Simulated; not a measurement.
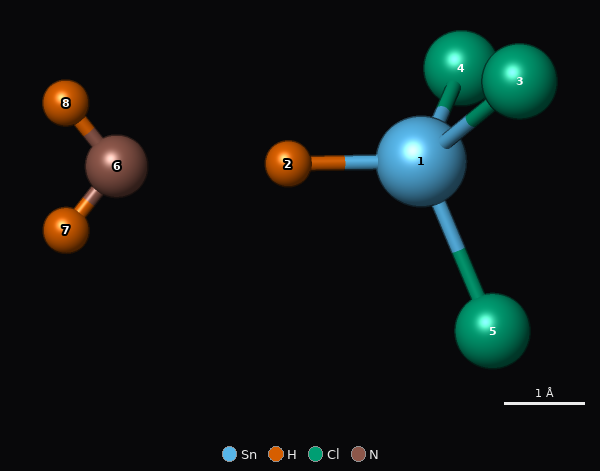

Fig. 1: The structure as given in the input (ball-and-stick view, seen on its broad side; atoms are numbered from 1 in the order of the input). Sticks mark near contacts. Bond lengths as drawn: Cl–Sn 2.34 Å, H–N 1.03 Å and H–Sn 1.71 Å.

**Nudged elastic band, with input and output: SnNH₃Cl₃ (part 1 of 2)**

System: SnNH₃Cl₃, multiplicity 2.
Method: UKS PBE0/def2-SVP.

The run did not end well. It belongs to a series of runs on one base structure; here: band between the two ends.

### Input
```yaml
crystal:
  periodic: [false, false, false]
  atoms:
    - { symbol: Sn, position_ang: [0.030652, -0.017175, -0.156876] }
    - { symbol: H, position_ang: [0.078696, -0.044637, 1.551507] }
    - { symbol: Cl, position_ang: [2.156866, 0.004039, -1.132142] }
    - { symbol: Cl, position_ang: [-1.081151, 1.868228, -0.983759] }
    - { symbol: Cl, position_ang: [-1.075871, -1.871997, -1.056381] }
    - { symbol: "N", position_ang: [0.001715, -0.00186, 3.731852] }
    - { symbol: H, position_ang: [-0.502735, -0.641655, 4.365235] }
    - { symbol: H, position_ang: [0.394228, 0.705059, 4.373063] }
magnetization:
  spin_polarized: true
  initial_magnetization: 1
basis:
  gaussian: { orbitals: def2-SVP }
hamiltonian:
  xc: pbe0
neb:
  order_check: false
  images: 7
  f_tol: 0.03
  max_iterations: 36
  final_atoms:
    - { symbol: Sn, position_ang: [-0.41495064, -0.5425488, 0.35245446] }
    - { symbol: H, position_ang: [1.17259786, 0.14862857, 2.70965264] }
    - { symbol: Cl, position_ang: [1.94079882, -0.31465114, 0.0115436] }
    - { symbol: Cl, position_ang: [-1.2505605, 1.69557712, 0.25257452] }
    - { symbol: Cl, position_ang: [-1.22277299, -1.58072947, -1.67691163] }
    - { symbol: "N", position_ang: [0.15383868, 0.07906832, 2.7169886] }
    - { symbol: H, position_ang: [-0.13891735, -0.50136363, 3.50185103] }
    - { symbol: H, position_ang: [-0.23763388, 1.01602102, 2.82434578] }
  initial_path:
    images:
      - { positions_ang: [[0.030652, -0.017175, -0.156876], [0.078696, -0.044637, 1.551507], [2.156866, 0.004039, -1.132142], [-1.081151, 1.868228, -0.983759], [-1.075871, -1.871997, -1.056381], [0.001715, -0.00186, 3.731852], [-0.502735, -0.641655, 4.365235], [0.394228, 0.705059, 4.373063]] }
      - { positions_ang: [[0.02302796, -0.01289513, -0.11765704], [0.05900295, -0.03347086, 1.66113021], [2.18586184, 0.00296841, -1.04966529], [-1.09454251, 1.89281802, -0.93849789], [-1.09064929, -1.89565073, -0.99292335], [0.00122756, -0.00137392, 3.63638896], [-0.5011385, -0.67433122, 4.24391981], [0.41960998, 0.72193744, 4.2498036]] }
      - { positions_ang: [[0.01540392, -0.00861526, -0.07843807], [0.03930991, -0.02230473, 1.77075342], [2.21485769, 0.00189783, -0.96718859], [-1.10793402, 1.91740803, -0.89323678], [-1.10542758, -1.91930446, -0.92946571], [0.00074013, -0.00088784, 3.54092591], [-0.499542, -0.70700744, 4.12260461], [0.44499196, 0.73881587, 4.12654421]] }
      - { positions_ang: [[0.00777987, -0.00433539, -0.03921911], [0.01961686, -0.01113859, 1.88037663], [2.24385353, 0.00082724, -0.88471188], [-1.12132553, 1.94199805, -0.84797567], [-1.12020587, -1.94295819, -0.86600806], [0.00025269, -0.00040177, 3.44546287], [-0.4979455, -0.73968366, 4.00128942], [0.47037394, 0.75569431, 4.00328481]] }
      - { positions_ang: [[0.00015583, -5.552e-05, -1.5e-07], [-7.618e-05, 2.755e-05, 1.98999984], [2.27284937, -0.00024335, -0.80223517], [-1.13471703, 1.96658806, -0.80271456], [-1.13498415, -1.96661193, -0.80255042], [-0.00023475, 8.431e-05, 3.34999982], [-0.496349, -0.77235988, 3.87997423], [0.49575592, 0.77257275, 3.88002541]] }
      - { positions_ang: [[-0.10362079, -0.13567884, 0.0881135], [0.29309233, 0.0371778, 2.16991304], [2.18983674, -0.07884529, -0.59879048], [-1.1636779, 1.89883533, -0.53889229], [-1.15693136, -1.87014131, -1.02114072], [0.03828361, 0.01983031, 3.19174702], [-0.40699109, -0.70461082, 3.78544343], [0.31240847, 0.83343482, 3.61610551]] }
      - { positions_ang: [[-0.20739741, -0.27130216, 0.17622715], [0.58626084, 0.07432806, 2.34982624], [2.1068241, -0.15744724, -0.39534578], [-1.19263877, 1.83108259, -0.27507002], [-1.17887857, -1.7736707, -1.23973102], [0.07680197, 0.03957632, 3.03349421], [-0.31763318, -0.63686175, 3.69091263], [0.12906102, 0.89429688, 3.3521856]] }
      - { positions_ang: [[-0.31117402, -0.40692548, 0.2643408], [0.87942935, 0.11147831, 2.52973944], [2.02381146, -0.23604919, -0.19190109], [-1.22159963, 1.76332985, -0.01124775], [-1.20082578, -1.67720008, -1.45832133], [0.11532032, 0.05932232, 2.87524141], [-0.22827526, -0.56911269, 3.59638183], [-0.05428643, 0.95515895, 3.08826569]] }
      - { positions_ang: [[-0.41495064, -0.5425488, 0.35245446], [1.17259786, 0.14862857, 2.70965264], [1.94079882, -0.31465114, 0.0115436], [-1.2505605, 1.69557712, 0.25257452], [-1.22277299, -1.58072947, -1.67691163], [0.15383868, 0.07906832, 2.7169886], [-0.13891735, -0.50136363, 3.50185103], [-0.23763388, 1.01602102, 2.82434578]] }
```

Machine: 4 threads of Intel Xeon @ 2.50GHz (Skylake/Cascade Lake), 12 GiB of memory available, shared host.

Launched with:
```bash
dft run input.yaml --threads 4 --pin off --max-ram 5120MiB --backend cpu --events-out ev --progress --plain --runs-dir out
```

### Log
```
Engine: dft, x86_64-unknown-linux-gnu
Functional definition: PBE0
  parameter a = 0.25
  parameter kappa = 0.804
  parameter beta = 0.06672455060314922
  exchange = (1 - a)*pbe_x(kappa = kappa, mu = beta*pi^2/3) + a*exact_x
  correlation = pbe_c(beta = beta)
1197 factors; integrals over basis functions are off by at most 3.5e-4 eV
mean field evaluation 1: about -44897.6908 eV, gradient 4.4e1 eV
mean field evaluation 2: about -44669.6154 eV, gradient 9.9e1 eV
mean field evaluation 4: about -44911.4071 eV, gradient 1.4e1 eV
mean field evaluation 8: about -44912.6181 eV, gradient 3.5e-1 eV
mean field evaluation 16: about -44912.6638 eV, gradient 7.4e-4 eV
mean field -44912.66381034 eV, -1650.5099521330 hartree, gradient 5.9e-5 eV, S^2 0.753730; 0 other end points of the search recorded, 0 dependent functions left out
the calculation of the forces begins
reference -44912.66384259 eV, -1650.5099533184 hartree; 42, 41 occupied and 67, 68 virtual orbitals, 1197 factors
1200 factors; integrals over basis functions are off by at most 1.5e-3 eV
mean field evaluation 32: about -44915.1889 eV, gradient 1.9e-2 eV
mean field -44915.18890316 eV, -1650.6027475828 hartree, gradient 3.5e-5 eV, S^2 0.753846; 0 other end points of the search recorded, 0 dependent functions left out
[... from here on the field's lines of each further geometry are left out, up to the last ...]
NEB iter   1: max|band force component| = 1.275e1 eV/Å  barrier→ = 0.3491 eV  barrier← = 2.8742 eV  Δτ_max = 0.1985 Å  (541 SCF iters)
NEB iter   2: max|band force component| = 2.923e0 eV/Å  barrier→ = 0.2296 eV  barrier← = 2.7546 eV  Δτ_max = 0.2000 Å  (285 SCF iters)
NEB iter   3: max|band force component| = 3.265e0 eV/Å  barrier→ = 0.0205 eV  barrier← = 2.5456 eV  Δτ_max = 0.1023 Å  (253 SCF iters)
NEB iter   4: max|band force component| = 1.608e0 eV/Å  barrier→ = 0.0124 eV  barrier← = 2.5375 eV  Δτ_max = 0.1998 Å  (242 SCF iters)
NEB iter   5: max|band force component| = 1.062e0 eV/Å  barrier→ = 0.0128 eV  barrier← = 2.5379 eV  Δτ_max = 0.2000 Å  (243 SCF iters)
NEB iter   6: max|band force component| = 4.523e0 eV/Å  barrier→ = 0.0128 eV  barrier← = 2.5379 eV  Δτ_max = 0.0981 Å  (243 SCF iters)
NEB iter   7: max|band force component| = 1.523e0 eV/Å  barrier→ = 0.0117 eV  barrier← = 2.5368 eV  Δτ_max = 0.0988 Å  (235 SCF iters)
NEB iter   8: max|band force component| = 6.477e-1 eV/Å  barrier→ = 0.0098 eV  barrier← = 2.5349 eV  Δτ_max = 0.1960 Å  (242 SCF iters)
NEB iter   9: max|band force component| = 5.051e-1 eV/Å  barrier→ = 0.0093 eV  barrier← = 2.5344 eV  Δτ_max = 0.2000 Å  (240 SCF iters)
NEB iter  10: max|band force component| = 4.073e0 eV/Å  barrier→ = 0.0093 eV  barrier← = 2.5344 eV  Δτ_max = 0.1011 Å  (248 SCF iters)
NEB iter  11: max|band force component| = 1.385e0 eV/Å  barrier→ = 0.0090 eV  barrier← = 2.5341 eV  Δτ_max = 0.1851 Å  (238 SCF iters)
NEB iter  12: max|band force component| = 6.398e-1 eV/Å  barrier→ = 0.0090 eV  barrier← = 2.5341 eV  Δτ_max = 0.1998 Å  (234 SCF iters)
NEB iter  13: max|band force component| = 4.748e-1 eV/Å  barrier→ = 0.0094 eV  barrier← = 2.5345 eV  CI = image 1  Δτ_max = 0.1698 Å  (239 SCF iters)
NEB iter  14: max|band force component| = 1.077e0 eV/Å  barrier→ = 0.0118 eV  barrier← = 2.5369 eV  CI = image 1  Δτ_max = 0.0838 Å  (237 SCF iters)
NEB iter  15: max|band force component| = 1.156e0 eV/Å  barrier→ = 0.0084 eV  barrier← = 2.5335 eV  CI = image 1  Δτ_max = 0.0425 Å  (237 SCF iters)
NEB iter  16: max|band force component| = 6.689e-1 eV/Å  barrier→ = 0.0083 eV  barrier← = 2.5334 eV  CI = image 1  Δτ_max = 0.0425 Å  (236 SCF iters)
NEB iter  17: max|band force component| = 8.534e-2 eV/Å  barrier→ = 0.0089 eV  barrier← = 2.5340 eV  CI = image 1  Δτ_max = 0.0853 Å  (241 SCF iters)
NEB iter  18: max|band force component| = 1.092e-1 eV/Å  barrier→ = 0.0097 eV  barrier← = 2.5348 eV  CI = image 1  Δτ_max = 0.0426 Å  (238 SCF iters)
NEB iter  19: max|band force component| = 9.508e-2 eV/Å  barrier→ = 0.0097 eV  barrier← = 2.5348 eV  CI = image 1  Δτ_max = 0.0425 Å  (243 SCF iters)
NEB iter  20: max|band force component| = 7.457e-2 eV/Å  barrier→ = 0.0096 eV  barrier← = 2.5347 eV  CI = image 1  Δτ_max = 0.0424 Å  (234 SCF iters)
NEB iter  21: max|band force component| = 6.394e-2 eV/Å  barrier→ = 0.0095 eV  barrier← = 2.5346 eV  CI = image 1  Δτ_max = 0.0424 Å  (225 SCF iters)
NEB iter  22: max|band force component| = 6.747e-2 eV/Å  barrier→ = 0.0095 eV  barrier← = 2.5346 eV  CI = image 1  Δτ_max = 0.0424 Å  (219 SCF iters)
NEB iter  23: max|band force component| = 7.158e-2 eV/Å  barrier→ = 0.0095 eV  barrier← = 2.5346 eV  CI = image 1  Δτ_max = 0.0212 Å  (224 SCF iters)
NEB iter  24: max|band force component| = 7.862e-2 eV/Å  barrier→ = 0.0095 eV  barrier← = 2.5345 eV  CI = image 1  Δτ_max = 0.0106 Å  (207 SCF iters)
NEB iter  25: max|band force component| = 7.017e-2 eV/Å  barrier→ = 0.0094 eV  barrier← = 2.5345 eV  CI = image 1  Δτ_max = 0.0107 Å  (199 SCF iters)
NEB iter  26: max|band force component| = 6.972e-2 eV/Å  barrier→ = 0.0094 eV  barrier← = 2.5345 eV  CI = image 1  Δτ_max = 0.0107 Å  (196 SCF iters)
NEB iter  27: max|band force component| = 6.852e-2 eV/Å  barrier→ = 0.0094 eV  barrier← = 2.5345 eV  CI = image 1  Δτ_max = 0.0107 Å  (202 SCF iters)
NEB iter  28: max|band force component| = 6.831e-2 eV/Å  barrier→ = 0.0094 eV  barrier← = 2.5345 eV  CI = image 1  Δτ_max = 0.0215 Å  (197 SCF iters)
NEB iter  29: max|band force component| = 6.700e-2 eV/Å  barrier→ = 0.0094 eV  barrier← = 2.5345 eV  CI = image 1  Δτ_max = 0.0434 Å  (206 SCF iters)
NEB iter  30: max|band force component| = 2.489e-1 eV/Å  barrier→ = 0.0094 eV  barrier← = 2.5345 eV  CI = image 1  Δτ_max = 0.0211 Å  (206 SCF iters)
NEB iter  31: max|band force component| = 3.452e-1 eV/Å  barrier→ = 0.0094 eV  barrier← = 2.5345 eV  CI = image 1  Δτ_max = 0.0424 Å  (211 SCF iters)
NEB iter  32: max|band force component| = 5.471e-1 eV/Å  barrier→ = 0.0094 eV  barrier← = 2.5345 eV  CI = image 1  Δτ_max = 0.0850 Å  (223 SCF iters)
NEB iter  33: max|band force component| = 9.437e-1 eV/Å  barrier→ = 0.0094 eV  barrier← = 2.5345 eV  CI = image 1  Δτ_max = 0.1680 Å  (214 SCF iters)
NEB iter  34: max|band force component| = 6.996e-1 eV/Å  barrier→ = 0.0094 eV  barrier← = 2.5345 eV  CI = image 1  Δτ_max = 0.1708 Å  (226 SCF iters)
NEB iter  35: max|band force component| = 6.939e-1 eV/Å  barrier→ = 0.0094 eV  barrier← = 2.5345 eV  CI = image 1  Δτ_max = 0.0848 Å  (232 SCF iters)
the calculation of the forces begins
reference -44915.06118268 eV, -1650.5980539417 hartree; 42, 41 occupied and 67, 68 virtual orbitals, 1199 factors
these checks for a lower state are left out or cut short: starts, cluster_reference, orbital_swaps, neighbouring_geometries, increment
1199 factors; integrals over basis functions are off by at most 1.2e-3 eV
mean field -44915.11912298 eV, -1650.6001832083 hartree, gradient 1.9e-5 eV, S^2 0.753957; 0 other end points of the search recorded, 0 dependent functions left out
the calculation of the forces begins
reference -44915.11915120 eV, -1650.6001842454 hartree; 42, 41 occupied and 67, 68 virtual orbitals, 1199 factors
NEB iter  36: max|band force component| = 6.495e-1 eV/Å  barrier→ = 0.0094 eV  barrier← = 2.5345 eV  CI = image 1  Δτ_max = 0.0851 Å  (223 SCF iters)
```

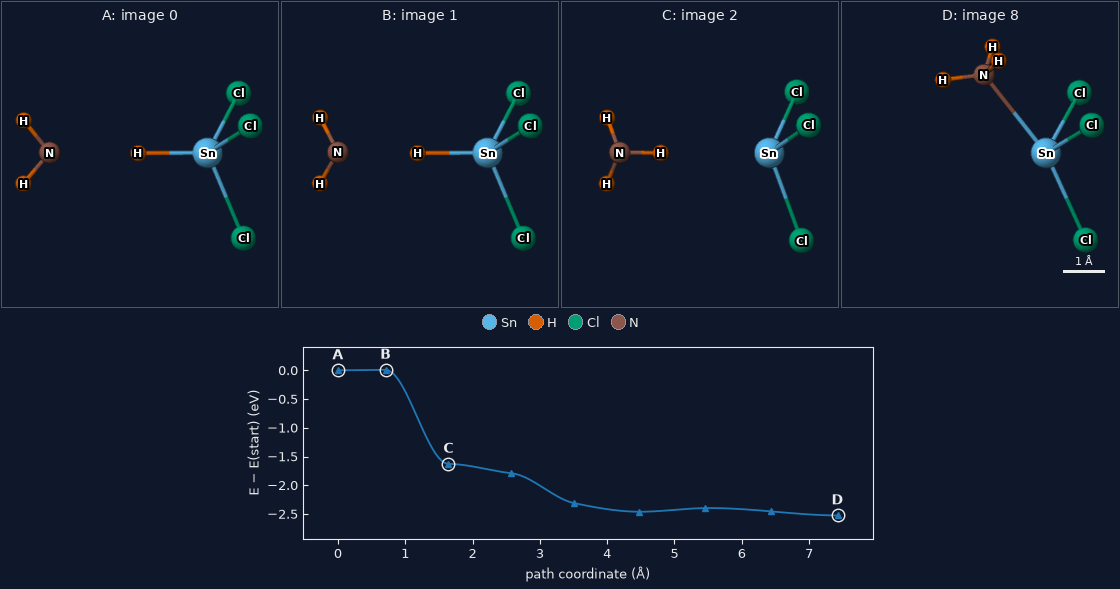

Fig. 2: Images of the last band (counted from 0; ball-and-stick, seen on its broad side) above the energy along the path; the line is a cubic interpolation that uses the forces. The highest image is number 1, 0.009 eV above the start and 2.534 eV above the end (the climbing image); the end lies 2.525 eV below the start. A further maximum stands at image 6, −2.397 eV from the start. The path is 7.42 Å long. The band had not converged after 36 iterations.

Time and hardware: the PBE0/def2-SVP path search behind this (8 atoms in its input) lasted 21 min of wall time on 4 threads of Intel Xeon Platinum 8259CL (Skylake/Cascade Lake). The machine was shared, and the program was a development build.
